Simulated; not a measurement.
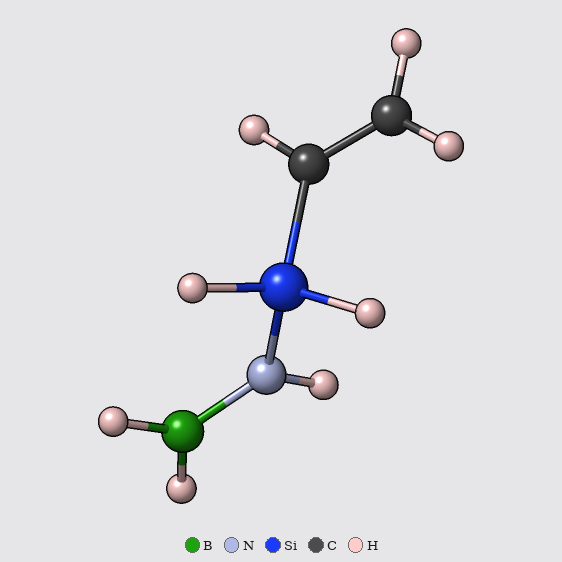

Simulated data, not a measurement (program: the program).

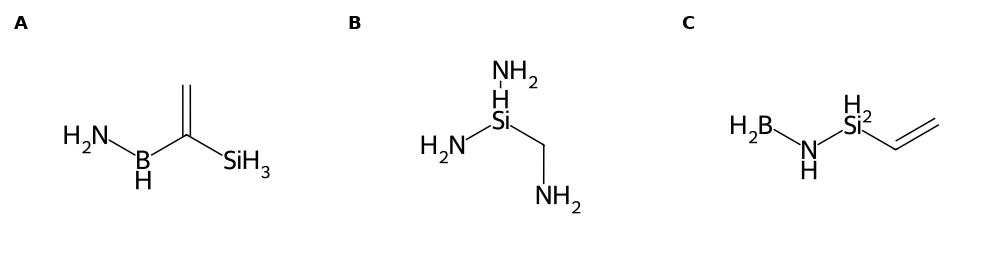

**The first picture shows one of the molecules drawn in the second. Which?**

C, `BN[SiH2]C=C`.

Cost: 3 timed runs behind this (inputs of 13 to 14 atoms) needed 15 to 43 s of wall time each, on 4 threads of Arm Neoverse V1 (where recorded). Some hosts were shared with other jobs. The program was a development build.
